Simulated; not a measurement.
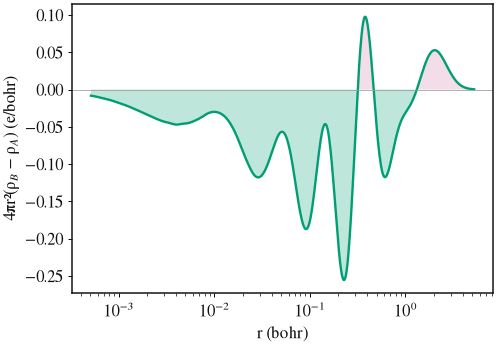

The Cf²⁺ ion in [Rn] 5f10 (high spin) was computed by two methods: Slater X-alpha with alpha = 0.791; Slater X-alpha with alpha = 0.825. Both runs are scalar-relativistic, spin-polarised and spherical. Computed with the in-house radial solver.

The plot shows the radial density of run B less that of run A; on the logarithmic r axis, areas aren't charges.

A is Slater X-alpha with alpha = 0.825 and B is Slater X-alpha with alpha = 0.791.

Q: Where does the charge move between the methods?

Answer: B holds 0.085 electrons more than A where the difference is positive (most at r = 0.38 bohr) and as many fewer where it is negative (most at r = 0.23 bohr), out of 96 electrons.

Two timed runs behind this needed 0.46 s of wall time each, on one thread (processor not recorded).
